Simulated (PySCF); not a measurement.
# OsF2: relaxation and vibrations of the singlet

Aim: relax OsF2 as a singlet from a hand-made bent geometry, check by its vibrations whether the end is a minimum, and collect its spectrum and constants.

Computed with PySCF 2.14.0. Level: PBE0, basis Os def2-TZVP with ECP60, F def2-TZVP, scalar-relativistic core potentials, no spin–orbit coupling, density fitting.

**1. Where the work starts**

3 atoms, charge 0, spin multiplicity 1.

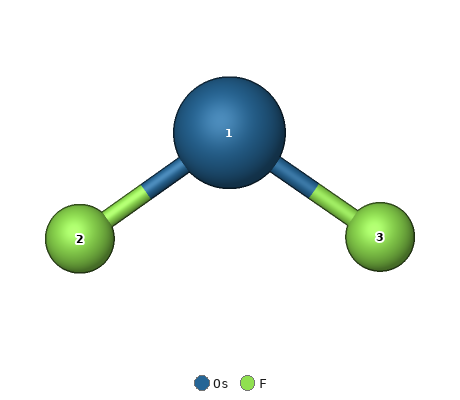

The starting geometry (osmium blue, fluorine green); atoms are numbered from 1 in the order of the file.

Coordinates in bohr (charge 0 multiplicity 1):
```
Os    0.0000    0.0000    0.0000
F     2.9877    0.0000    2.0919
F    -2.9877    0.0000    2.0919
```

**2. Finding the electronic state**

The steps below are one call of a driver around PySCF. For each, scf.py gives the equivalent set-up of the SCF; relaxations use the driver's own optimiser. After this first run the driver tries any further starts and a stability analysis.

Input file scf.py:

```python
from pyscf import gto, scf, dft
mol = gto.M(atom='''
Os     0.000000     0.000000     0.000000
F      1.581000     0.000000     1.107000
F     -1.581000     0.000000     1.107000''',
    basis={'Os': 'def2-TZVP', 'F': 'def2-TZVP'},
    ecp={'Os': 'def2-TZVP'},
    charge=0, spin=0)
mf = dft.RKS(mol, xc='PBE0')
mf.grids.atom_grid = (50, 194)
aux = {'Os': 'def2-universal-JKFIT', 'F': 'def2-universal-JKFIT'}
mf = mf.density_fit(auxbasis=aux)
mf.conv_tol = 1e-08
mf.diis_space = 10
mf.max_cycle = 60
mf.init_guess = 'minao'
mf.verbose = 4
mf.kernel()
```

Started as:

```console
> OMP_NUM_THREADS=2 python axn.py task.json out
```

Standard output:

```text
init E= -273.336649087669
  HOMO = -0.483555608680965  LUMO = -0.467507751147253  gap/eV = 0.43668
cycle= 1 E= -289.992513603488  delta_E= -16.7  |g|= 0.854  |ddm|= 7.26
  HOMO = -0.172866064404699  LUMO = -0.16571890183192  gap/eV = 0.19448
cycle= 2 E= -289.395377147477  delta_E= 0.597  |g|= 2.08  |ddm|= 1.41
  HOMO = -0.181046438517621  LUMO = -0.133316666588314  gap/eV = 1.29879
cycle= 3 E= -290.102905163257  delta_E= -0.708  |g|= 0.328  |ddm|= 1.19
  HOMO = -0.247911634692204  LUMO = -0.176201270815387  gap/eV = 1.95134
cycle= 4 E= -290.125037125206  delta_E= -0.0221  |g|= 0.0806  |ddm|= 0.286
  HOMO = -0.239714822397305  LUMO = -0.168360612533164  gap/eV = 1.94165
cycle= 5 E= -290.126613017141  delta_E= -0.00158  |g|= 0.0125  |ddm|= 0.0794
  HOMO = -0.240901220715291  LUMO = -0.168602710361839  gap/eV = 1.96734
cycle= 6 E= -290.126798943402  delta_E= -0.000186  |g|= 0.00811  |ddm|= 0.05
  HOMO = -0.24131747724538  LUMO = -0.169358875345154  gap/eV = 1.95809
cycle= 7 E= -290.126835931571  delta_E= -3.7e-05  |g|= 0.00359  |ddm|= 0.0218
  HOMO = -0.241353273160352  LUMO = -0.169684813891958  gap/eV = 1.95020
cycle= 8 E= -290.126842296122  delta_E= -6.36e-06  |g|= 0.000557  |ddm|= 0.0117
  HOMO = -0.241360541968618  LUMO = -0.169766514611208  gap/eV = 1.94817
cycle= 9 E= -290.126842454199  delta_E= -1.58e-07  |g|= 0.000214  |ddm|= 0.00143
  HOMO = -0.241336111597081  LUMO = -0.169764939643784  gap/eV = 1.94755
cycle= 10 E= -290.126842484176  delta_E= -3e-08  |g|= 6.44e-05  |ddm|= 0.000725
  HOMO = -0.241329257529571  LUMO = -0.169767094801294  gap/eV = 1.94731
cycle= 11 E= -290.126842490307  delta_E= -6.13e-09  |g|= 2.18e-05  |ddm|= 0.000481
  HOMO = -0.24133311252939  LUMO = -0.169770802180093  gap/eV = 1.94731
Extra cycle  E= -290.126842490133  delta_E= 1.75e-10  |g|= 4.68e-05  |ddm|= 5.63e-05
converged SCF energy = -290.126842490133
```

This step, with its further starts and checks, needed 7.5 s of wall time on 2 threads of Intel Xeon 6975P-C (Granite Rapids), shared host.

Energies from each starting density:

| start | energy (Eh) |
| --- | --- |
| the minimal-basis guess | -290.126842 |
| a thermally smeared density | -290.134155 |
| a smeared PBE density | -290.134155 |

The first run landed in a state that is too high. Following the other starts and the instabilities gains 25.0 kJ/mol (-290.13636 Eh), and the work goes on from there.

**3. Relaxation: bent start, singlet**

The program finds C2v symmetry in the start, which this walk keeps. Threshold on the gradient: 0.0003 Eh/bohr, with a further test on the energy change.

scf.py, as its differences from that of step 2:

```diff
@@ -3,3 +3,3 @@
-Os     0.000000     0.000000     0.000000
-F      1.581000     0.000000     1.107000
-F     -1.581000     0.000000     1.107000''',
+Os     0.000000     0.000000    -0.182913
+F      1.581000     0.000000     0.924087
+F     -1.581000     0.000000     0.924087''',
@@ -16 +15,0 @@
-mf.init_guess = 'minao'
```

Steps of the walk:

| step | energy (Eh) | change (kJ/mol) | largest symmetric gradient (Eh/bohr) |
| --- | --- | --- | --- |
| 0 | -290.136364 | 0.00 | 0.08082 |
| 1 | -290.164454 | -73.75 | 0.04912 |
| 2 | -290.191391 | -144.47 | 0.02938 |
| 3 | -290.199003 | -164.46 | 0.00562 |
| 4 | -290.199124 | -164.78 | 0.01816 |
| 5 | -290.199931 | -166.90 | 0.00247 |
| 6 | -290.200064 | -167.25 | 0.00102 |
| 7 | -290.200099 | -167.34 | 0.00056 |
| 8 | -290.200100 | -167.34 | 0.00003 |

The walk took 13 s.

Positions (Å) and forces (eV/Å) along the way:

```
step 0
Os   0.000   0.000  -0.183   0.001   0.000   4.156
F    1.581   0.000   0.924  -1.638   0.001  -2.078
F   -1.581   0.000   0.924   1.637  -0.001  -2.078
step 1
Os   0.000   0.000  -0.020   0.000   0.000   2.526
F    1.606   0.000   0.843  -0.221  -0.001  -1.263
F   -1.606   0.000   0.843   0.221   0.000  -1.263
step 4
Os   0.000   0.000   0.505   0.000   0.000   0.178
F    1.782   0.000   0.580  -0.934   0.000  -0.089
F   -1.782   0.000   0.580   0.934   0.000  -0.089
step 8
Os   0.000   0.000   0.555   0.000   0.000   0.001
F    1.760   0.000   0.555  -0.001   0.000   0.000
F   -1.760   0.000   0.555   0.001   0.000   0.000
```

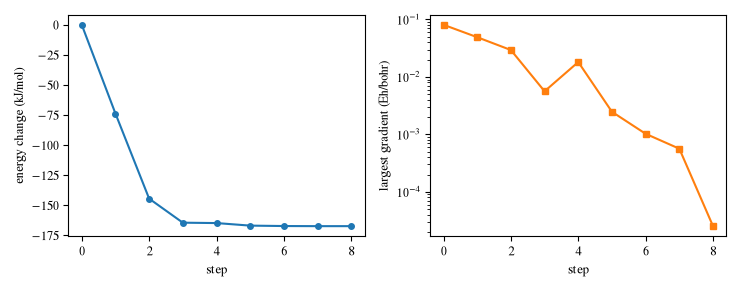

Energy and largest gradient along the walk.

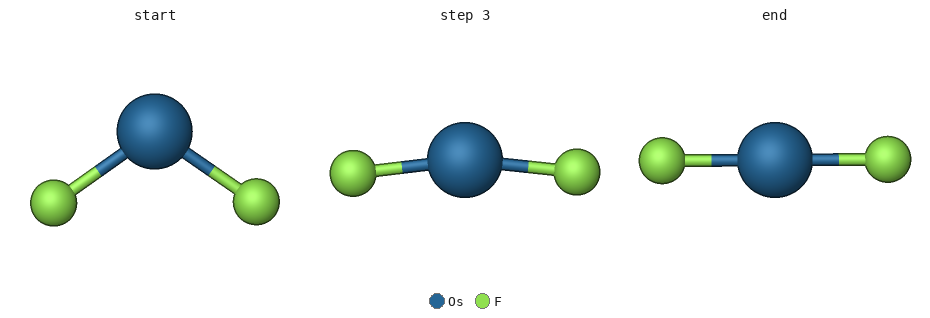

The geometry along the walk, at one scale.

After 8 steps and 167.3 kJ/mol it ends at D∞h: Os–F 1.760 Å (×2); F–Os–F 180.0°.

**4. Is it a minimum? Harmonic modes**

On the finer grid the gradient is checked again; gradients at displacements of ±0.02 bohr then give force constants and infrared intensities.

scf.py, as its differences from that of step 3:

```diff
@@ -3,3 +3,3 @@
-Os     0.000000     0.000000    -0.182913
-F      1.581000     0.000000     0.924087
-F     -1.581000     0.000000     0.924087''',
+Os    -0.000000     0.000000    -0.000000
+F      1.759991     0.000000     0.000000
+F     -1.759991     0.000000    -0.000000''',
@@ -10 +10 @@
-mf.grids.atom_grid = (50, 194)
+mf.grids.atom_grid = (75, 302)
@@ -13 +13 @@
-mf.conv_tol = 1e-08
+mf.conv_tol = 1e-10
```

This SCF starts from the last density.

Log of the central SCF (cycles and frontier levels):

```text
init E= -290.200034528287
  HOMO = -0.269931871887066  LUMO = -0.162934149466344  gap/eV = 2.91156
cycle= 1 E= -290.200034528288  delta_E= -5.68e-13  |g|= 8.96e-07  |ddm|= 1.59e-06
  HOMO = -0.269932041407041  LUMO = -0.162934338509792  gap/eV = 2.91156
Extra cycle  E= -290.200034528287  delta_E= 7.96e-13  |g|= 2.03e-06  |ddm|= 2.25e-06
converged SCF energy = -290.200034528287
```

The whole step took 12 s.

Geometry: D∞h; Os–F 1.760 Å (×2); F–Os–F 180.0°.

Modes, for the most abundant isotopes:

| symmetry | ω (cm⁻¹) | IR (km/mol) | μ (u) | type |
| --- | --- | --- | --- | --- |
| πu | 107 | 1.0 | 22.32 | bend |
| σg+ | 780 | 0.0 | 19.00 | stretch |
| σu+ | 806 | 191 | 22.32 | stretch |

All wavenumbers are real: a minimum.

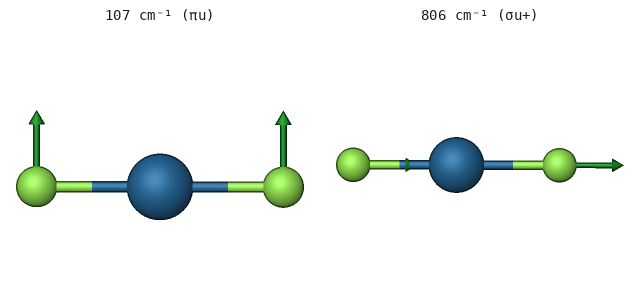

How the atoms move in 2 of the modes.

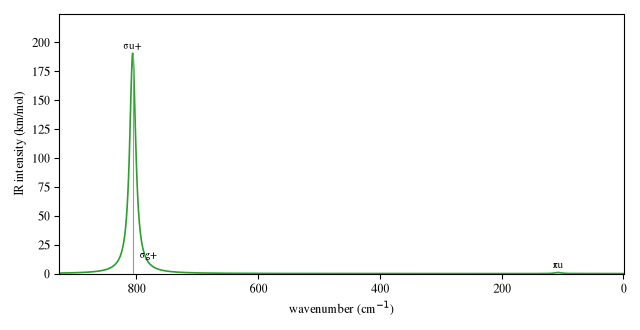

The harmonic infrared spectrum (widths in cm⁻¹). Lines are broadened to a width of 12 cm⁻¹ (Lorentzian).

Properties at this point:

* Dipole moment: 0.00 D
* Highest occupied level: -7.35 eV
* Lowest empty level: -4.43 eV
* Rotational constants: 0.1432 cm⁻¹
* Zero-point energy: 10.8 kJ/mol
* Principal polarisabilities: 38.1, 38.1, 38.3 bohr³
* Atomisation energy without zero-point energy: 789 kJ/mol
* Principal traceless quadrupole moments about the centre of mass: -0.32, 0.16, 0.16 D Å
* Entropy at 298.15 K and 1 bar: 269.3 J/(mol K)
* Heat capacity Cp at 298.15 K: 50.9 J/(mol K)
* Enthalpy at 298.15 K above 0 K: 12.88 kJ/mol
* Rotational symmetry number: 2

Charges (e) and bond orders:

```csv
atom,Mulliken,Löwdin,polar tensor,Mayer order to Os1
Os1,0.61,0.33,0.91,–
"F2,3",-0.30,-0.17,-0.46,1.21
```

Mulliken populations on Os1 (outside its core potential): s 3.22, p 6.20, d 5.89, f 0.09.

**5. A spin-polarised start**

A stability analysis found the closed shell of the lowest minimum unstable towards spin polarisation, so the unrestricted solution is followed.

The program finds D∞h symmetry in the start, which may break.

scf.py, as its differences from that of step 4:

```diff
@@ -9,2 +9,2 @@
-mf = dft.RKS(mol, xc='PBE0')
-mf.grids.atom_grid = (75, 302)
+mf = dft.UKS(mol, xc='PBE0')
+mf.grids.atom_grid = (50, 194)
@@ -13 +13 @@
-mf.conv_tol = 1e-10
+mf.conv_tol = 1e-08
```

Energy and gradient, step by step:

| step | energy (Eh) | change (kJ/mol) | largest gradient (Eh/bohr) |
| --- | --- | --- | --- |
| 0 | -290.218458 | 0.00 | 0.03852 |
| 1 | -290.222273 | -10.02 | 0.00569 |
| 2 | -290.222382 | -10.30 | 0.00083 |
| 3 | -290.222384 | -10.31 | 0.00003 |

The walk took 7.6 s.

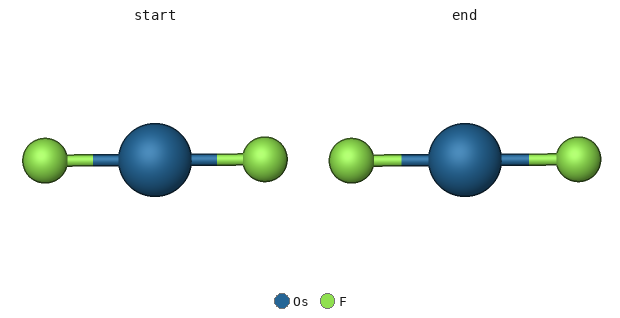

The geometry along the walk, at one scale.

After 3 steps and 10.3 kJ/mol it ends at D∞h: Os–F 1.817 Å (×2); F–Os–F 180.0°.

**6. Is it a minimum? Harmonic modes**

The same treatment as at the point before.

scf.py, as its differences from that of step 5:

```diff
@@ -3,3 +3,3 @@
-Os    -0.000000     0.000000    -0.000000
-F      1.759991     0.000000     0.000000
-F     -1.759991     0.000000    -0.000000''',
+Os     0.000000     0.000000    -0.000000
+F      1.817029    -0.000000     0.000000
+F     -1.817029     0.000000    -0.000000''',
@@ -10 +10 @@
-mf.grids.atom_grid = (50, 194)
+mf.grids.atom_grid = (75, 302)
@@ -13 +13 @@
-mf.conv_tol = 1e-08
+mf.conv_tol = 1e-10
```

SCF at the final geometry:

```text
init E= -290.222336060555
[... the frontier-level lines of each cycle are left out ...]
cycle= 1 E= -290.222336060574  delta_E= -1.9e-11  |g|= 3.4e-06  |ddm|= 8.3e-06
Extra cycle  E= -290.222336060583  delta_E= -9.15e-12  |g|= 6.87e-06  |ddm|= 8.86e-06
converged SCF energy = -290.222336060583  <S^2> = 1.5302896  2S+1 = 2.6685498
```

The whole step needed 34 s of wall time on 2 threads of Intel Xeon 6975P-C (Granite Rapids), shared host.

Geometry: D∞h; Os–F 1.817 Å (×2); F–Os–F 180.0°.

Harmonic modes (main isotopes):

```csv
ω (cm⁻¹),IR (km/mol)
126,4.1
155,2.7
654,0.0
733,223
```

All wavenumbers are real: a minimum.

Here the density breaks the symmetry of the frame, and no labels are given; pairs that should be degenerate can split.

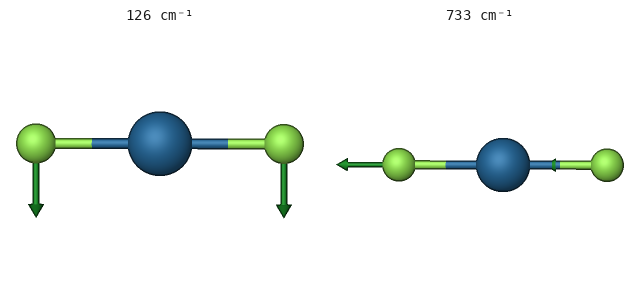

How the atoms move in 2 of the modes.

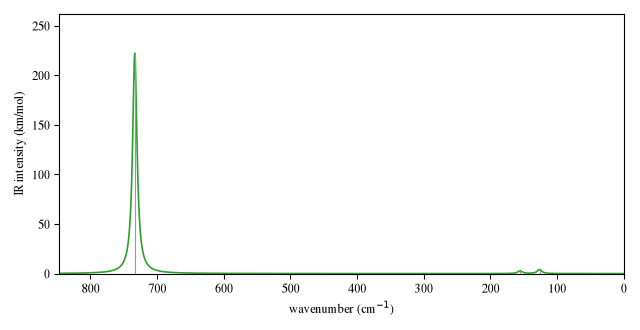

The harmonic infrared spectrum (widths in cm⁻¹). Lines are broadened to a width of 8 cm⁻¹ (Lorentzian).

Properties at this point:

```yaml
Dipole_moment: 0.00 D
Highest_occupied_level: -7.60 eV
Lowest_empty_level: -4.08 eV
Rotational_constants: 0.1344 cm⁻¹
Zero-point_energy: 10.0 kJ/mol
Principal_polarisabilities: 31.6, 34.4, 38.5 bohr³
Atomisation_energy_without_zero-point_energy: 847 kJ/mol
Principal_traceless_quadrupole_moments_about_the_centre_of_mass: -6.17, 2.18, 3.99 D Å
Entropy_at_298.15_K_and_1_bar: 266.4 J/(mol K)
Heat_capacity_Cp_at_298.15_K: 52.2 J/(mol K)
Enthalpy_at_298.15_K_above_0_K: 12.75 kJ/mol
Rotational_symmetry_number: 2
Spin_squared_⟨S²⟩: 1.530
```

Populations by atom (charges in e):

| atom | Mulliken | Löwdin | polar tensor | spin (Mulliken) | Mayer order to Os1 |
| --- | --- | --- | --- | --- | --- |
| Os1 | 0.74 | 0.50 | 1.12 | 0.00 | – |
| F2,3 | -0.37 | -0.25 | -0.56 | 0.00 | 1.05 |

Outer orbital energies (eV). α occupied: -13.74, -13.72, -12.99, -12.75, -12.73, -8.21, -8.12, -7.60; empty: -4.08, -3.71, -0.02, 0.07. β occupied: -13.74, -13.72, -12.99, -12.75, -12.73, -8.21, -8.12, -7.60; empty: -4.08, -3.71, -0.02, 0.07.

Mulliken populations on Os1 (outside its core potential): s 2.99, p 6.19, d 6.01, f 0.07.

**7. The points found, side by side**

| spin | group | bonds | imaginary modes (cm⁻¹) | ΔE (kJ/mol) | with zero-point energy |
| --- | --- | --- | --- | --- | --- |
| broken-symmetry (Ms = 0) | D∞h (density of lower symmetry) | Os–F 1.817 Å (×2) | none | 0.0 | 0.0 |
| singlet | D∞h | Os–F 1.760 Å (×2) | none | 58.6 | 59.3 |

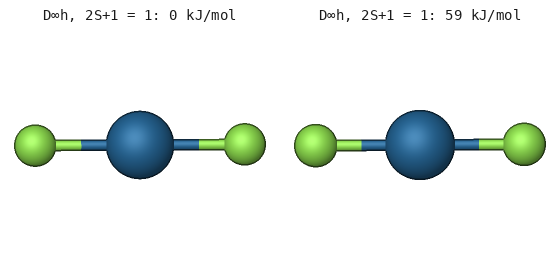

The points, lowest first (osmium blue, fluorine green).

**8. Results**

```
                                          quantity                             value
                                           minimum     broken-symmetry (Ms = 0), D∞h
                                          geometry  Os–F 1.817 Å (×2); F–Os–F 180.0°
                                wavenumbers (cm⁻¹)                126, 155, 654, 733
                                     dipole moment                            0.00 D
highest occupied, lowest empty level (either spin)                   -7.60, -4.08 eV
                        polar-tensor charge of Os1                           +1.12 e
                                 zero-point energy                       10.0 kJ/mol
                               entropy at 298.15 K                   266.4 J/(mol K)
         atomisation energy (no zero-point energy)                        847 kJ/mol
                                              ⟨S²⟩                             1.530
```

**Reading.** The bent start (C2v) ends in a minimum of D∞h symmetry. The determinant is spin-contaminated (⟨S²⟩ = 1.53 against 0.00), so it is no pure spin state. The strongest infrared band lies at 733 cm⁻¹ (stretch). Os1 has a polar-tensor charge of +1.1 e (a dipole derivative, not a static charge), yet symmetry cancels the bond dipoles. The first SCF alone would have been 25 kJ/mol too high. Other starts or spin states, not run here, may lie lower. The determinant is spin-contaminated (⟨S²⟩ = 1.53, pure value 0.00). The SCF density has lower symmetry than the nuclear frame. Spin–orbit coupling, left out here, can matter for elements this heavy.

The search up to here took 78 s.
